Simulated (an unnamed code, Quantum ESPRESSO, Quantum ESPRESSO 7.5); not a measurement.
# From contact to tunnelling: a Si chain with one bond drawn out

How fast does transmission decay with width? The series: a Si chain with one bond drawn out.

Calculated with Quantum ESPRESSO 7.5; plane-wave DFT, LDA, GBRV ultrasoft pseudopotentials (cross-check by the unnamed code with PAW datasets).

### Step 1. Set-up

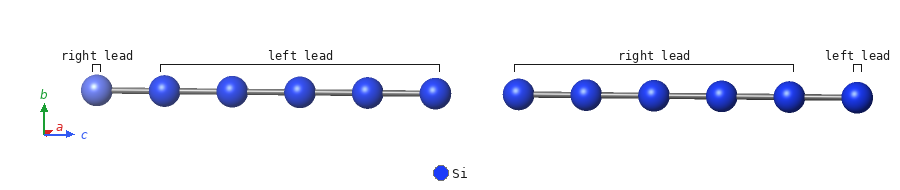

The starting structure, seen from the side, with the c axis across the page (silicon blue). Some periodic images of atoms are drawn too.

The cell holds 10 atoms: 10 Si. Its edges and angles: a = 7.500 Å, b = 7.500 Å, c = 22.500 Å, α = 90.0°, β = 90.0°, γ = 90.0°. Regions: left lead, 5 atoms (5 Si); right lead, 5 atoms (5 Si). Vacuum lies along a and b. The structure is stacked along c, and the current runs across the ab planes.

### Step 2. Self-consistent run, 0.5 Å

One periodic cell holds a stretch of lead, the junction and more lead; the atoms stay as built.

j0.scf.in reads:

```
&control
  prefix = 'j0.scf'
  outdir = './out'
  pseudo_dir = './pseudo'
  calculation = 'scf'
  tprnfor = .true.
/
&system
  ibrav = 0
  nat = 10
  ntyp = 1
  ecutwfc = 34
  ecutrho = 170
  occupations = 'smearing'
  smearing = 'mv'
  degauss = 0.01
/
&electrons
  conv_thr = 1e-07
  mixing_beta = 0.25
  electron_maxstep = 120
  mixing_mode = 'local-TF'
/
ATOMIC_SPECIES
  Si  28.0850  si_lda_v1.uspp.F.UPF
CELL_PARAMETERS angstrom
  7.50000000000000 0.00000000000000 0.00000000000000
  0.00000000000000 7.50000000000000 0.00000000000000
  0.00000000000000 0.00000000000000 22.50000000000000
ATOMIC_POSITIONS crystal
  Si  0.500000000000 0.500000000000 0.000000000000
  Si  0.500000000000 0.500000000000 0.097777777778
  Si  0.500000000000 0.500000000000 0.195555555556
  Si  0.500000000000 0.500000000000 0.293333333333
  Si  0.500000000000 0.500000000000 0.391111111111
  Si  0.500000000000 0.500000000000 0.511111111111
  Si  0.500000000000 0.500000000000 0.608888888889
  Si  0.500000000000 0.500000000000 0.706666666667
  Si  0.500000000000 0.500000000000 0.804444444444
  Si  0.500000000000 0.500000000000 0.902222222222
K_POINTS automatic
  1 1 3 0 0 0
```

Launch:

```console
> OMP_NUM_THREADS=1 mpirun -n 4 pw.x -nk 1 -in j0.scf.in > j0.scf.out
```

The program printed:

```text
Program PWSCF v.7.5 starts
[citation notice left out]

     Parallel version (MPI & OpenMP), running on       4 processor cores
     Number of MPI processes:                 4
     Threads/MPI process:                     1

     MPI processes distributed on     1 nodes
[...]
Current dimensions of program PWSCF are:
     Max number of different atomic species (ntypx) = 10
     Max number of k-points (npk) =  40000
     Max angular momentum in pseudopotentials (lmaxx) =  4
     Message from routine setup:
     using ibrav=0 with symmetry is DISCOURAGED, use correct ibrav instead

     R & G space division:  proc/nbgrp/npool/nimage =       4
     Subspace diagonalization in iterative solution of the eigenvalue problem:
     a serial algorithm will be used

     Parallelization info
     --------------------
     sticks:   dense  smooth     PW     G-vecs:    dense   smooth      PW
     Min         677     544    138                79837    57180    7328
     Max         678     545    139                79854    57191    7337
     Sum        2709    2177    553               319373   228741   29327

     Using Slab Decomposition

     bravais-lattice index     =            0
     lattice parameter (alat)  =      14.1729  a.u.
     unit-cell volume          =    8540.8608 (a.u.)^3
     number of atoms/cell      =           10
     number of atomic types    =            1
     number of electrons       =        40.00
     number of Kohn-Sham states=           24
     kinetic-energy cutoff     =      34.0000  Ry
     charge density cutoff     =     170.0000  Ry
     scf convergence threshold =      1.0E-07
     mixing beta               =       0.2500
     number of iterations used =            8  local-TF  mixing
     Exchange-correlation= SLA  PZ   NOGX NOGC
                           (   1   1   0   0   0   0   0)

     celldm(1)=  14.172946  celldm(2)=   0.000000  celldm(3)=   0.000000
     celldm(4)=   0.000000  celldm(5)=   0.000000  celldm(6)=   0.000000

     crystal axes: (cart. coord. in units of alat)
               a(1) = (   1.000000   0.000000   0.000000 )
               a(2) = (   0.000000   1.000000   0.000000 )
               a(3) = (   0.000000   0.000000   3.000000 )

     reciprocal axes: (cart. coord. in units 2 pi/alat)
               b(1) = (  1.000000  0.000000  0.000000 )
               b(2) = (  0.000000  1.000000  0.000000 )
               b(3) = (  0.000000  0.000000  0.333333 )

     PseudoPot. # 1 for Si read from file:
     ./pseudo/si_lda_v1.uspp.F.UPF
     Pseudo is Ultrasoft + core correction, Zval =  4.0
     Generated by new atomic code, or converted to UPF format
     Using radial grid of  899 points,  6 beta functions with:
                l(1) =   0
                l(2) =   0
                l(3) =   1
                l(4) =   1
                l(5) =   2
                l(6) =   2
     Q(r) pseudized with  8 coefficients,  rinner =    0.900   0.900   0.900
                                                       0.900   0.900

     atomic species   valence    mass     pseudopotential
     Si                4.00    28.08500     Si( 1.00)

      8 Sym. Ops. (no inversion) found

   Cartesian axes

     site n.     atom                  positions (alat units)
         1        Si     tau(   1) = (   0.5000000   0.5000000   0.0000000  )
         2        Si     tau(   2) = (   0.5000000   0.5000000   0.2933333  )
         3        Si     tau(   3) = (   0.5000000   0.5000000   0.5866667  )
         4        Si     tau(   4) = (   0.5000000   0.5000000   0.8800000  )
         5        Si     tau(   5) = (   0.5000000   0.5000000   1.1733333  )
         6        Si     tau(   6) = (   0.5000000   0.5000000   1.5333333  )
         7        Si     tau(   7) = (   0.5000000   0.5000000   1.8266667  )
         8        Si     tau(   8) = (   0.5000000   0.5000000   2.1200000  )
         9        Si     tau(   9) = (   0.5000000   0.5000000   2.4133333  )
        10        Si     tau(  10) = (   0.5000000   0.5000000   2.7066667  )

     number of k points=     2  Marzari-Vanderbilt smearing, width (Ry)=  0.0100
                       cart. coord. in units 2pi/alat
        k(    1) = (   0.0000000   0.0000000   0.0000000), wk =   0.6666667
        k(    2) = (   0.0000000   0.0000000   0.1111111), wk =   1.3333333

     Dense  grid:   319373 G-vectors     FFT dimensions: (  60,  60, 180)

     Smooth grid:   228741 G-vectors     FFT dimensions: (  54,  54, 160)

     Estimated max dynamical RAM per process >     334.09 MB

     Estimated total dynamical RAM >       1.31 GB

     Initial potential from superposition of free atoms

     starting charge      39.9940, renormalised to      40.0000

     negative rho (up, down):  1.715E-05 0.000E+00
     Starting wfcs are   40 randomized atomic wfcs

     total cpu time spent up to now is        1.1 secs

     per-process dynamical memory:    71.4 Mb

     Self-consistent Calculation

     iteration #  1     ecut=    34.00 Ry     beta= 0.25
     Davidson diagonalization with overlap
     ethr =  1.00E-02,  avg # of iterations =  2.0

     Threshold (ethr) on eigenvalues was too large:
     Diagonalizing with lowered threshold

     Davidson diagonalization with overlap
     ethr =  8.96E-04,  avg # of iterations =  1.0

     negative rho (up, down):  2.476E-07 0.000E+00

     total cpu time spent up to now is        4.3 secs

     total energy              =     -94.66528826 Ry
     estimated scf accuracy    <       0.38954504 Ry

     iteration #  2     ecut=    34.00 Ry     beta= 0.25
[...]
total energy              =     -94.55136861 Ry
     estimated scf accuracy    <       0.26544882 Ry

     iteration #  3     ecut=    34.00 Ry     beta= 0.25
[...]
total energy              =     -94.59332036 Ry
     estimated scf accuracy    <       0.06933942 Ry

     iteration #  4     ecut=    34.00 Ry     beta= 0.25
[...]
total energy              =     -94.58927941 Ry
     estimated scf accuracy    <       0.03385042 Ry

     iteration #  5     ecut=    34.00 Ry     beta= 0.25
[...]
total energy              =     -94.58668539 Ry
     estimated scf accuracy    <       0.01101224 Ry

     iteration #  6     ecut=    34.00 Ry     beta= 0.25
[...]
total energy              =     -94.58859628 Ry
     estimated scf accuracy    <       0.00281354 Ry

     iteration #  7     ecut=    34.00 Ry     beta= 0.25
[...]
negative rho (up, down):  5.940E-07 0.000E+00

[...]
total energy              =     -94.58759270 Ry
     estimated scf accuracy    <       0.01302771 Ry

     iteration #  8     ecut=    34.00 Ry     beta= 0.25
[...]
negative rho (up, down):  3.212E-06 0.000E+00

[...]
total energy              =     -94.58870905 Ry
     estimated scf accuracy    <       0.00030153 Ry

     iteration #  9     ecut=    34.00 Ry     beta= 0.25
[...]
negative rho (up, down):  7.472E-06 0.000E+00

[...]
total energy              =     -94.58889913 Ry
     estimated scf accuracy    <       0.00026400 Ry

     iteration # 10     ecut=    34.00 Ry     beta= 0.25
[...]
negative rho (up, down):  3.885E-06 0.000E+00

[...]
total energy              =     -94.58895500 Ry
     estimated scf accuracy    <       0.00012827 Ry

     iteration # 11     ecut=    34.00 Ry     beta= 0.25
[...]
negative rho (up, down):  2.091E-05 0.000E+00

[...]
total energy              =     -94.58897647 Ry
     estimated scf accuracy    <       0.00002019 Ry

     iteration # 12     ecut=    34.00 Ry     beta= 0.25
[...]
negative rho (up, down):  4.051E-05 0.000E+00

[...]
total energy              =     -94.58897953 Ry
     estimated scf accuracy    <       0.00000553 Ry

     iteration # 13     ecut=    34.00 Ry     beta= 0.25
[...]
negative rho (up, down):  3.485E-05 0.000E+00

[...]
total energy              =     -94.58898061 Ry
     estimated scf accuracy    <       0.00000231 Ry

     iteration # 14     ecut=    34.00 Ry     beta= 0.25
[...]
negative rho (up, down):  3.275E-05 0.000E+00

[...]
total energy              =     -94.58898019 Ry
     estimated scf accuracy    <       0.00000140 Ry

     iteration # 15     ecut=    34.00 Ry     beta= 0.25
[...]
negative rho (up, down):  3.644E-05 0.000E+00

[...]
total energy              =     -94.58898061 Ry
     estimated scf accuracy    <       0.00000067 Ry

     iteration # 16     ecut=    34.00 Ry     beta= 0.25
[...]
negative rho (up, down):  3.535E-05 0.000E+00

[...]
total energy              =     -94.58898063 Ry
     estimated scf accuracy    <       0.00000012 Ry

     iteration # 17     ecut=    34.00 Ry     beta= 0.25
[...]
negative rho (up, down):  3.450E-05 0.000E+00

[...]
total energy              =     -94.58898072 Ry
     estimated scf accuracy    <       0.00000027 Ry

     iteration # 18     ecut=    34.00 Ry     beta= 0.25
[...]
negative rho (up, down):  3.460E-05 0.000E+00

[...]
total energy              =     -94.58898070 Ry
     estimated scf accuracy    <       0.00000021 Ry

     iteration # 19     ecut=    34.00 Ry     beta= 0.25
[...]
negative rho (up, down):  3.335E-05 0.000E+00

[...]
End of self-consistent calculation

          k = 0.0000 0.0000 0.0000 ( 28495 PWs)   bands (ev):

   -12.7700 -12.5322 -12.2672 -11.6400 -11.3837 -10.3281  -9.9477  -8.4960
    -8.0803  -6.6525  -4.8250  -4.7274  -4.7274  -4.4956  -4.4956  -4.3059
    -4.3059  -3.6462  -3.6462  -3.5031  -3.5031  -2.9753  -2.4756  -2.3794

          k = 0.0000 0.0000 0.1111 ( 28591 PWs)   bands (ev):

   -12.7628 -12.5652 -12.1927 -11.8054 -11.1568 -10.6208  -9.6047  -8.9081
    -7.6486  -6.9169  -4.7153  -4.7153  -4.5512  -4.5512  -4.5353  -4.1935
    -4.1935  -3.8790  -3.8790  -3.5677  -3.2112  -3.2112  -2.7226  -2.7226

     the Fermi energy is    -3.4764 ev

!    total energy              =     -94.58898063 Ry
     estimated scf accuracy    <       0.00000009 Ry
     smearing contrib. (-TS)   =      -0.00001301 Ry
     internal energy E=F+TS    =     -94.58896762 Ry

     The total energy is F=E-TS. E is the sum of the following terms:
     one-electron contribution =     -83.93442814 Ry
     hartree contribution      =      46.59573826 Ry
     xc contribution           =     -40.97654793 Ry
     ewald contribution        =     -16.27372982 Ry

     convergence has been achieved in  19 iterations

     negative rho (up, down):  3.335E-05 0.000E+00

     Forces acting on atoms (cartesian axes, Ry/au):

     atom    1 type  1   force =     0.00000000    0.00000000    0.01395536
     atom    2 type  1   force =     0.00000000    0.00000000   -0.00261953
     atom    3 type  1   force =     0.00000000    0.00000000   -0.00318539
     atom    4 type  1   force =     0.00000000    0.00000000    0.00199963
     atom    5 type  1   force =     0.00000000    0.00000000    0.02425803
     atom    6 type  1   force =     0.00000000    0.00000000   -0.02425939
     atom    7 type  1   force =     0.00000000    0.00000000   -0.00199987
     atom    8 type  1   force =     0.00000000    0.00000000    0.00318726
     atom    9 type  1   force =     0.00000000    0.00000000    0.00262015
     atom   10 type  1   force =     0.00000000    0.00000000   -0.01395626

     Total force =     0.040106     Total SCF correction =     0.000327

[...]
=------------------------------------------------------------------------------=
   JOB DONE.
=------------------------------------------------------------------------------=
```

Wall time 39 s (4 MPI ranks of Arm Neoverse V1, shared host); peak memory 1.4 GiB.

Read from the output:

| Quantity | Value |
| --- | --- |
| free energy | -1286.9486 eV |
| Fermi energy | -3.476 eV |

The run needed 19 iterations to bring the estimated error under 1e-07 Ry; the largest force on any atom, held or free, is 0.62 eV/Å.

[end of part 1 of 5]

[Logs are printed without paths, hosts, clocks, repeated set-up lines and the standing remarks that a program may print on its own settings, such as how far it seeks lower states.]

[Hosts, paths, dates, database ids (printed as entryN), source tags and the programs' standing remarks are cut or masked in the printed files.]

[Maps of the electrostatic potential energy from the unnamed code leave out the sawtooth potential of an applied field or a dipole correction, so their vacuum need not be flat; planar profiles and work functions include it.]
